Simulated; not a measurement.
**linear Re chain: one bond drawn out**

How fast does the current decay across a gap in a linear Re chain?

Program: an electronic-structure code. Level of theory: DFT PBEsol, plane waves, PAW; relaxation of a chain's period, in the first sound run; inputs show where later runs differ. Results are calculated unless marked as measured.

### 1. Starting point

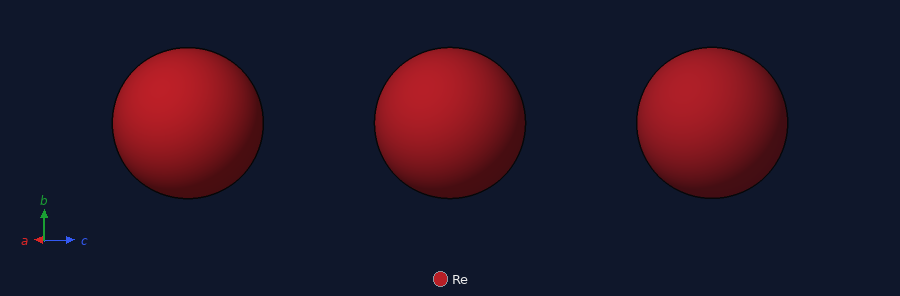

The starting structure, seen from the side, with the c axis across the page (rhenium red). 1×1×2 cells are drawn. Some periodic images of atoms are drawn too.

The cell holds 1 atom: 1 Re. Cell: a = 7.500 Å, b = 7.500 Å, c = 2.809 Å, α = 90.0°, β = 90.0°, γ = 90.0°. Vacuum lies along a and b. The structure's axis is c.

### 2. Relaxation of atoms and period

Band widths follow the bond lengths, so the chain is relaxed first. The atoms and the third cell vector are free; the box across stays fixed as vacuum. Moments are seeded so that a magnetic state can form if it lies lower. A Fermi-Dirac smearing is set since the result may be a metal. The pressure printed is a third of the stress's trace over the whole box, vacuum included; only the stress along the axis is relaxed.

Contents of input.yaml:

```yaml
crystal:
  lattice:
    - [7.5, 0.0, 0.0]
    - [0.0, 7.5, 0.0]
    - [0.0, 0.0, 2.8086]
  atoms:
    - { symbol: Re, position: [0.5, 0.5, 0.0], spin: 2.0 }
magnetization:
  spin_polarized: true
kpoints:
  mp_grid: { grid: [1, 1, 29] }
scf:
  occupations: { method: fermi_dirac, width: 0.05 }
hamiltonian:
  xc: pbesol
relax:
  cell: { fix: [a, b, alpha, beta, gamma] }
  max_steps: 60
```

Launch:

```
$ dft run input.yaml --threads 4 --pin off --max-ram 8192MiB --backend cpu --events-out ev --progress --plain --runs-dir out
```

Numbers of over 12 decimals in the logs are rounded to 6 here.

What it wrote:

```text
Engine: dft, aarch64-unknown-linux-gnu
Pseudopotentials: kind: paw
Pseudopotential: Re, paw, valence charge 15, recommended cutoff 420 eV (normal), Re.paw
Functional definition: PBEsol
  exchange = pbesol_x
  correlation = pbesol_c
Crystal: 1 atoms, lattice volume = 157.984 Å³
Basis set: ecut = 420 eV, 3129 PW (Γ), exchange–correlation on 108×108×40 points (8 copies of the dense FFT grid, shifted against one another)
Bands: 13, of which v1, the nominal top of the filled ones, is band 8 counted from 1 (7 counted from 0)
Symmetry: 16 space group operations
Space group: P4/mmm (ITA 123), of the structure as read, at distance tolerance 5.4e-5 Å
Magnetic group: BNS 123.339 (UNI 999), of the structure as read, at distance tolerance 5.4e-5 Å
k-points: 15 of 29
Non-local potential: Re, projectors of the file, l = 0: 3, l = 1: 2, l = 2: 2, l = 3: 1
PAW form: soft (Blöchl's): semilocal exchange-correlation on the pseudo side does not see the compensation charge
PAW frozen core: Re, regenerated for the run's functional, and the local potential with it (the file was generated under x = pbe(κ = 0.804, μ = 0.219515), c = pbe(β = 0.066725))
PAW one-centre angular grid: Re, 590 points (default); XC on 64 Gauss nodes
Initial density: superposition of atomic densities (neutral atoms: chi_scale 0, normalization atom)
Starting moments: Σ|m| = 2 μB on 1 of 1 site
Initial wavefunctions: pseudopotential atomic-orbital guess
Functional: x = pbesol(κ = 0.804, μ = 0.123457), c = pbesol(β = 0.046)
iter 1 solved again at ethr=2.19e-3 eV; its pass at ethr=3.10e-3 eV (dr2=3.28e-1 eV) is discarded
SCF iter   1: F=—  HF=-10729.818733 eV  |F-HF|=—  |Δ(HF+E_count)|=         —  Δρ=1.83e-2 (↑1.24e-2 ↓1.83e-2)  dr2=3.34e-1  dr2_m=3.08e-1  M=2.516 μB ∫|m|=2.516 μB  β_m=0.30  ethr=2.19e-3  ⟨swp⟩=1.0  Hψ=2720  notcnv=0
Mixer restart at iter 1: flushing history
preconditioner: auto → LDOS  [metal: Δε(μ)=0.025 eV  Ē_g=4.530 eV  σ=0.050 eV  W_gap=0.12  n_scr=12 (ndim 8)  ℏωp=7.8 eV  f_vac=0.634  D(μ)=3.09/eV (n_scr^D=20)]
spin=Collinear: LDOS preconditioning applied to the charge; magnetization (m = ρ↑ − ρ↓) channel mixes plain (no charge-response kernel on spin).
SCF iter   2: F=—  HF=-10729.871456 eV  |F-HF|=—  |Δ(HF+E_count)|=   5.27e-2  Δρ=1.33e-2 (↑1.08e-2 ↓1.33e-2)  dr2=1.43e-1  dr2_m=1.93e-1  M=2.664 μB ∫|m|=2.664 μB  β_m=0.65  ethr=2.19e-3  ⟨swp⟩=1.9  Hψ=441  notcnv=0
SCF iter   3: F=—  HF=-10730.227790 eV  |F-HF|=—  |Δ(HF+E_count)|=         —  Δρ=6.22e-3 (↑6.22e-3 ↓5.57e-3)  dr2=1.35e-2  dr2_m=4.67e-2  M=3.307 μB ∫|m|=3.308 μB  β_m=0.65  ethr=9.54e-4  ⟨swp⟩=3.2  Hψ=894  notcnv=0  defer=1
Mixer restart at iter 3: flushing history
SCF iter   4: F=—  HF=-10730.227461 eV  |F-HF|=—  |Δ(HF+E_count)|=   3.29e-4  Δρ=2.66e-3 (↑2.66e-3 ↓2.38e-3)  dr2=5.12e-3  dr2_m=8.16e-3  M=3.347 μB ∫|m|=3.347 μB  β_m=0.82  ethr=9.02e-5  ⟨swp⟩=2.5  Hψ=802  notcnv=0  defer=5
SCF iter   5: F=—  HF=-10730.229526 eV  |F-HF|=—  |Δ(HF+E_count)|=   2.06e-3  Δρ=2.23e-4 (↑1.83e-4 ↓2.23e-4)  dr2=2.43e-4  dr2_m=2.96e-5  M=3.375 μB ∫|m|=3.375 μB  β_m=0.91  ethr=3.42e-5  ⟨swp⟩=2.5  Hψ=711  notcnv=0  defer=5
SCF iter   6: F=—  HF=-10730.229638 eV  |F-HF|=—  |Δ(HF+E_count)|=   1.13e-4  Δρ=4.08e-5 (↑4.08e-5 ↓3.36e-5)  dr2=4.62e-6  dr2_m=7.91e-7  M=3.374 μB ∫|m|=3.375 μB  β_m=0.90  ethr=1.62e-6  ⟨swp⟩=2.0  Hψ=641  notcnv=0  defer=5
SCF iter   7: F=—  HF=-10730.229634 eV  |F-HF|=—  |Δ(HF+E_count)|=   4.80e-6  Δρ=5.67e-6 (↑3.35e-6 ↓5.67e-6)  dr2=1.04e-7  dr2_m=1.32e-8  M=3.375 μB ∫|m|=3.375 μB  β_m=0.94  ethr=3.08e-8  ⟨swp⟩=2.2  Hψ=623  notcnv=0  defer=5
SCF iter   8: F=-10730.229634 eV  HF=-10730.229634 eV  |F-HF|=3.30e-9  |Δ(HF+E_count)|=   9.09e-8  Δρ=1.47e-6 (↑1.47e-6 ↓1.32e-6)  dr2=7.32e-9  dr2_m=8.12e-10  M=3.374 μB ∫|m|=3.375 μB  ethr=6.67e-10  ⟨swp⟩=2.2  Hψ=1297  notcnv=0
SCF 1 converged in 8 iterations: F = -10730.229634 eV  dr2 = 7.32e-9
  greatest PAW one-centre occupation: 0.999 electrons in one spin orbital (limit 2), on the Re atom at site 0 (counted from 0), in its partial waves of l = 0
relax step   1: F+E_penalty+E_count = -10730.22963366 eV  Δ(F+E_penalty+E_count) = +0.000e0 eV  max|allowed force component| = 0.000e0 eV/Å  Δτ_max = 0.0000 Å  P = -2.736 GPa  Ω = 157.984 Å³  fix = [a, b, alpha, beta, gamma]  reactions: a -0.133, b -0.133 GPa  (8 SCF iters, dr2 threshold 1.00e-7 eV, accepted)
Crystal: 1 atoms, lattice volume = 150.282 Å³
Basis set: ecut = 420 eV, 3009 PW (Γ), exchange–correlation on 108×108×40 points (8 copies of the dense FFT grid, shifted against one another)
Initial density: handed on by an earlier stage of this run
Starting moments: Σ|m| = 2 μB on 1 of 1 site; this step starts from the density that it was given
Initial wavefunctions: those handed on with the density
iter 1 solved again at ethr=3.73e-5 eV; its pass at ethr=3.10e-3 eV (dr2=5.59e-3 eV) is discarded
SCF iter   1: F=—  HF=-10730.601537 eV  |F-HF|=—  |Δ(HF+E_count)|=         —  Δρ=3.42e-3 (↑3.42e-3 ↓3.04e-3)  dr2=5.94e-3  dr2_m=1.20e-2  M=3.174 μB ∫|m|=3.175 μB  β_m=0.30  ethr=3.73e-5  ⟨swp⟩=1.3  Hψ=2855  notcnv=0
preconditioner: auto → LDOS  [metal: Δε(μ)=0.136 eV  Ē_g=5.118 eV  σ=0.050 eV  W_gap=0.47  n_scr=12 (ndim 8)  ℏωp=8.0 eV  f_vac=0.653  D(μ)=2.16/eV (n_scr^D=8)]
spin=Collinear: LDOS preconditioning applied to the charge; magnetization (m = ρ↑ − ρ↓) channel mixes plain (no charge-response kernel on spin).
SCF iter   2: F=—  HF=-10730.598500 eV  |F-HF|=—  |Δ(HF+E_count)|=   3.04e-3  Δρ=2.34e-3 (↑2.34e-3 ↓2.12e-3)  dr2=3.10e-3  dr2_m=5.57e-3  M=3.182 μB ∫|m|=3.183 μB  β_m=0.63  ethr=3.73e-5  ⟨swp⟩=1.9  Hψ=424  notcnv=0
SCF iter   3: F=—  HF=-10730.596722 eV  |F-HF|=—  |Δ(HF+E_count)|=   1.78e-3  Δρ=3.25e-4 (↑2.77e-4 ↓3.25e-4)  dr2=9.80e-5  dr2_m=4.92e-5  M=3.206 μB ∫|m|=3.207 μB  β_m=0.81  ethr=2.07e-5  ⟨swp⟩=2.0  Hψ=676  notcnv=0
SCF iter   4: F=—  HF=-10730.596998 eV  |F-HF|=—  |Δ(HF+E_count)|=   2.75e-4  Δρ=1.09e-4 (↑1.09e-4 ↓9.23e-5)  dr2=6.84e-6  dr2_m=1.12e-5  M=3.216 μB ∫|m|=3.217 μB  β_m=0.91  ethr=6.53e-7  ⟨swp⟩=2.3  Hψ=733  notcnv=0
SCF iter   5: F=—  HF=-10730.597013 eV  |F-HF|=—  |Δ(HF+E_count)|=   1.58e-5  Δρ=2.87e-5 (↑2.87e-5 ↓2.74e-5)  dr2=1.49e-7  dr2_m=1.02e-6  M=3.220 μB ∫|m|=3.220 μB  β_m=0.95  ethr=4.56e-8  ⟨swp⟩=2.5  Hψ=732  notcnv=0
SCF iter   6: F=—  HF=-10730.597016 eV  |F-HF|=—  |Δ(HF+E_count)|=   2.09e-6  Δρ=7.00e-6 (↑7.00e-6 ↓5.43e-6)  dr2=2.41e-8  dr2_m=4.62e-8  M=3.221 μB ∫|m|=3.222 μB  β_m=0.98  ethr=9.94e-10  ⟨swp⟩=2.3  Hψ=738  notcnv=0
[...]
relax step   5: F+E_penalty+E_count = -10731.10504284 eV  Δ(F+E_penalty+E_count) = -1.342e-2 eV  max|allowed force component| = 0.000e0 eV/Å  Δτ_max = 0.0000 Å  P = -0.228 GPa  Ω = 132.713 Å³  energy of the carried Pulay correction = +1.682e-3 eV  fix = [a, b, alpha, beta, gamma]  reactions: a -0.176, b -0.176 GPa  (8 SCF iters, dr2 threshold 1.00e-7 eV, accepted)
[...]
relax step   6: F+E_penalty+E_count = -10731.27634876 eV  Δ(F+E_penalty+E_count) = -1.713e-1 eV  max|allowed force component| = 0.000e0 eV/Å  Δτ_max = 0.0000 Å  P = -2.649 GPa  Ω = 132.179 Å³  energy of the carried Pulay correction = +1.721e-3 eV  fix = [a, b, alpha, beta, gamma]  reactions: a -0.174, b -0.174 GPa  (19 SCF iters, dr2 threshold 1.00e-7 eV, accepted)
[...]
relax step   7: F+E_penalty+E_count = -10731.45706327 eV  Δ(F+E_penalty+E_count) = -1.807e-1 eV  max|allowed force component| = 0.000e0 eV/Å  Δτ_max = 0.0000 Å  P = +0.322 GPa  Ω = 124.477 Å³  energy of the carried Pulay correction = +2.300e-3 eV  fix = [a, b, alpha, beta, gamma]  reactions: a -0.174, b -0.174 GPa  (10 SCF iters, dr2 threshold 1.00e-7 eV, accepted)
[...]
relax step   8: F+E_penalty+E_count = -10731.46023498 eV  Δ(F+E_penalty+E_count) = -3.172e-3 eV  max|allowed force component| = 0.000e0 eV/Å  Δτ_max = 0.0000 Å  P = -0.179 GPa  Ω = 125.418 Å³  energy of the carried Pulay correction = +2.228e-3 eV  fix = [a, b, alpha, beta, gamma]  reactions: a -0.174, b -0.174 GPa  (9 SCF iters, dr2 threshold 1.00e-7 eV, accepted)
[...]
relax step   9: F+E_penalty+E_count = -10731.46031642 eV  Δ(F+E_penalty+E_count) = -8.143e-5 eV  max|allowed force component| = 0.000e0 eV/Å  Δτ_max = 0.0000 Å  P = -0.117 GPa  Ω = 125.296 Å³  energy of the carried Pulay correction = +2.237e-3 eV  fix = [a, b, alpha, beta, gamma]  reactions: a -0.174, b -0.174 GPa  (8 SCF iters, dr2 threshold 8.85e-8 eV, accepted)
Basis set: ecut = 420 eV, 2463 PW (Γ), exchange–correlation on 108×108×30 points (8 copies of the dense FFT grid, shifted against one another)
Initial wavefunctions: pseudopotential atomic-orbital guess (no wavefunctions were taken with the density)
iter 1 solved again at ethr=1.16e-7 eV; its pass at ethr=3.10e-3 eV (dr2=1.74e-5 eV) is discarded
SCF iter   1: F=—  HF=-10731.458986 eV  |F-HF|=—  |Δ(HF+E_count)|=         —  Δρ=9.81e-5 (↑9.80e-5 ↓9.81e-5)  dr2=6.19e-6  dr2_m=8.68e-12  M=0.000 μB ∫|m|=0.000 μB  β_m=0.65  ethr=1.16e-7  ⟨swp⟩=3.7  Hψ=3466  notcnv=0
preconditioner: auto → LDOS  [metal: Δε(μ)=0.007 eV  Ē_g=6.495 eV  σ=0.050 eV  W_gap=0.04  n_scr=8 (ndim 8)  ℏωp=8.8 eV  f_vac=0.657  D(μ)=2.01/eV (n_scr^D=12)]
spin=Collinear: LDOS preconditioning applied to the charge; magnetization (m = ρ↑ − ρ↓) channel mixes plain (no charge-response kernel on spin).
SCF iter   2: F=—  HF=-10731.458987 eV  |F-HF|=—  |Δ(HF+E_count)|=   1.17e-6  Δρ=3.22e-5 (↑3.22e-5 ↓3.22e-5)  dr2=5.98e-7  dr2_m=5.13e-12  M=0.000 μB ∫|m|=0.000 μB  β_m=0.60  ethr=4.13e-8  ⟨swp⟩=2.3  Hψ=532  notcnv=0
SCF iter   3: F=—  HF=-10731.458987 eV  |F-HF|=—  |Δ(HF+E_count)|=   1.77e-7  Δρ=3.82e-6 (↑3.80e-6 ↓3.82e-6)  dr2=2.28e-8  dr2_m=2.63e-12  M=0.000 μB ∫|m|=0.000 μB  β_m=0.73  ethr=3.99e-9  ⟨swp⟩=2.3  Hψ=564  notcnv=0
SCF iter   4: F=—  HF=-10731.458987 eV  |F-HF|=—  |Δ(HF+E_count)|=   1.94e-8  Δρ=5.24e-7 (↑5.07e-7 ↓5.24e-7)  dr2=7.77e-10  dr2_m=1.36e-12  M=0.000 μB ∫|m|=0.000 μB  β_m=0.76  ethr=1.52e-10  ⟨swp⟩=1.9  Hψ=466  notcnv=0
SCF iter   5: F=—  HF=-10731.458987 eV  |F-HF|=—  |Δ(HF+E_count)|=   4.13e-9  Δρ=1.05e-7 (↑1.05e-7 ↓9.71e-8)  dr2=2.59e-11  dr2_m=8.26e-13  M=0.000 μB ∫|m|=0.000 μB  β_m=0.80  ethr=5.18e-12  ⟨swp⟩=2.3  Hψ=573  notcnv=0
SCF iter   6: F=—  HF=-10731.458987 eV  |F-HF|=—  |Δ(HF+E_count)|=  2.47e-10  Δρ=5.64e-8 (↑5.64e-8 ↓4.14e-8)  dr2=8.93e-12  dr2_m=3.91e-13  M=0.000 μB ∫|m|=0.000 μB  β_m=0.67  ethr=1.00e-12  ⟨swp⟩=1.7  Hψ=448  notcnv=0
SCF iter   7: F=-10731.458987 eV  HF=-10731.458987 eV  |F-HF|=3.64e-12  |Δ(HF+E_count)|=  4.18e-11  Δρ=1.26e-8 (↑1.26e-8 ↓1.06e-8)  dr2=2.07e-13  dr2_m=5.98e-14  M=0.000 μB ∫|m|=0.000 μB  ethr=1.00e-12  ⟨swp⟩=3.8  Hψ=1458  notcnv=0
the starting moments were not kept: the SCF closed with an absolute magnetisation of 2.0e-6 μB, where they sum to 2 μB in size (1 site). That is at most 0.1 of that sum. Measured as dr2_m measures the in/out step, that magnetisation stands 9.8e-13 eV from none, at or under the dr2_threshold of 1.0e-11 eV: it is no larger than a step whose dr2_m would equal this threshold.
SCF 10 converged in 7 iterations: F = -10731.458987 eV  dr2 = 2.07e-13
relax step  10: F+E_penalty+E_count = -10731.45898691 eV  Δ(F+E_penalty+E_count) = +1.330e-3 eV  max|allowed force component| = 0.000e0 eV/Å  Δτ_max = 0.0000 Å  P = -0.121 GPa  Ω = 125.296 Å³  fix = [a, b, alpha, beta, gamma]  reactions: a -0.176, b -0.176 GPa  stress off target by 1.12e-2 GPa on what of the cell is left free  SCF on the basis re-selected at this cell (its energy is not comparable with the rows above)  (7 SCF iters)
basis re-selected at this cell: Δ(F+E_penalty+E_count) = +1.330e-3 eV, ΔP = -0.005 GPa vs the last step (what re-selecting the basis moved, of the pressure what is left beyond the Pulay correction that the steps carried, after the strain that the cell walked since its last selection, with what the two solves' SCF thresholds leave and, on support functions, any second-order correction that the steps lacked; it is no measure of the basis error at this ecutwfc). The dense FFT grid was sized anew with the basis: this SCF ran on 54×54×15 points, the steps before it on 54×54×20, so part of this shift can come from that change (see relax.cell in the input reference). [rest of the remark cut]
SCF converged after 7 iterations
Magnetization: 0.0000 μB (7.5000 up, 7.5000 down)
Absolute magnetization: 0.0000 μB (∫|ρ↑−ρ↓|, with the PAW one-centre terms)
Spin contamination: 0.0000 ħ² per cell (⟨S²⟩ above its minimum at these occupations)
Per-site moments (μB) at R_I (Å): [(1.0109030074590892e-6, 0.918841)]
Free energy (F): -10731.458987 eV
Harris-Foulkes:  -10731.458987 eV  (|F-HF|=3.64e-12)
Internal energy: -10731.444096 eV  (E = F + TS)
E sigma→0 (E₀):  -10731.451542 eV
Entropy (-TS):   -0.014891 eV (-14.891 meV/atom)
Fermi energy:    -1.639771 eV
--- Per-component energies (eV) ---
  E_band       = -447.675591
  E_kinetic    = 536.758619
  E_local      = -3580.426918  (includes V_loc(G=0)·N_el)
  E_nonlocal   = 58.061082
  E_hartree    = 1490.870639
  E_xc         = -395.054311
  E_vxc        = -296.022943  (∫ρ·V_xc dr)
  E_paw        = -8532.892137  (= ΣΔE_a)
  E_vpaw       = -147.786657  (= ΣTr[D̂ρ^β])
  E_aug_tail   = -0.000077  (compensation charges beyond the density's cutoff)
  E_ewald      = -308.994255
  E_core_change = 0.233262  (= ΣΔE_core)
  E_smearing   = -0.014891  (= −TS)
  E_closure    = -0.000000  (closes the sum)
  Σ components = -10731.458987   (vs F -10731.458987, Δ=0.00e0)
--- Forces (eV/Å), atoms counted from 1 ---
  atom   1  Re     0.00000000    -0.00000000     0.00000000
  max |Σ_I F_I| component: 1.64e-28 eV/Å
--- Stress (GPa, compression-positive) ---
       -0.176287       0.000000       0.000000
        0.000000      -0.176287       0.000000
        0.000000       0.000000      -0.011218
  P = ⅓ Tr σ = -0.1213 GPa (-1.213 kbar)
--- Relaxed structure (9 steps of the walk, 9 accepted, 1 SCFs on fresh bases) ---
  F+E_penalty+E_count = -10731.45898691 eV   max|allowed force component| = 0.000e0 eV/Å   (the final SCF, on the basis selected at the relaxed cell)
  cell:  # Å, volume = 125.2965 Å³
    - [7.5, 0.0, 0.0]
    - [0.0, 7.5, 0.0]
    - [0.0, 0.0, 2.227493]
  atoms:
    - { symbol: Re, position: [0.5, 0.5, 0.0] }
```

It took 11 s on 4 threads of Arm Neoverse V2, shared host; peak memory 0.42 GiB.

Relaxation path:

| step | energy less that of the first step (eV) | largest force component (eV/Å) | pressure (GPa) | volume (Å³) |
| --- | --- | --- | --- | --- |
| 1 | 0.0000 | 0.0000 | -2.74 | 157.98 |
| 2 | -0.3674 | 0.0000 | -2.51 | 150.28 |
| 3 | -0.6794 | 0.0000 | -1.95 | 142.58 |
| 4 | -0.8620 | 0.0000 | -0.67 | 134.88 |
| 5 | -0.8754 | 0.0000 | -0.23 | 132.71 |
| 6 | -1.0467 | 0.0000 | -2.65 | 132.18 |
| 7 | -1.2274 | 0.0000 | 0.32 | 124.48 |
| 8 | -1.2306 | 0.0000 | -0.18 | 125.42 |
| 9 | -1.2307 | 0.0000 | -0.12 | 125.30 |
| 10* | -1.2294 | 0.0000 | -0.12 | 125.30 |

Relaxation steps marked * repeat the geometry before them on a plane-wave basis chosen anew for their cell, so energy and pressure can jump there.

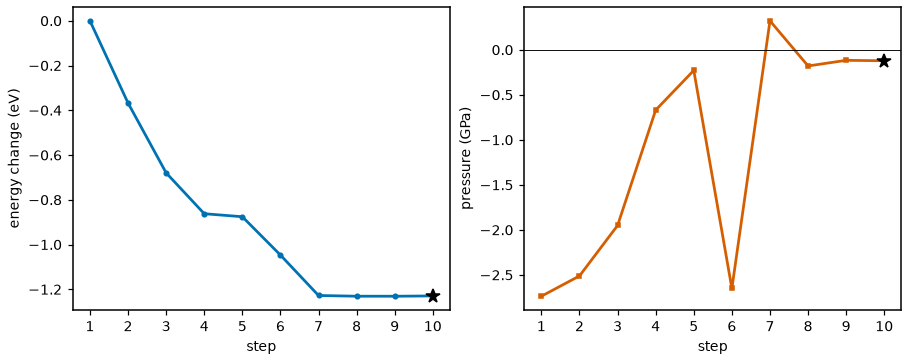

Energy and pressure along the relaxation. Stars mark steps on a basis chosen anew.

| cell as run | before | after | change |
| --- | --- | --- | --- |
| c (Å) | 2.809 | 2.227 | -20.7 % |

Final coordinates:

```
Re
1.0
     7.50000    0.00000    0.00000
     0.00000    7.50000    0.00000
     0.00000    0.00000    2.22749
Re
1
Direct
  0.50000 0.50000 0.00000
```

This step gave:

| Quantity | Value |
| --- | --- |
| energy at zero smearing | -10731.4515 eV |
| cell length along the wire | 2.227 Å |

The cell's length comes to 2.227 Å with no moment. That is -21 % against the start, more than a small adjustment.

The cell shrank by 20.7 % in its periodic edges.

(Continued in part 2 of 4.)

[Logs are printed without paths, hosts, clocks, repeated set-up lines and the standing remarks that a program may print on its own settings, such as how far it seeks lower states.]

[Hosts, paths, dates, database ids (printed as entryN), source tags and the programs' standing remarks are cut or masked in the printed files.]
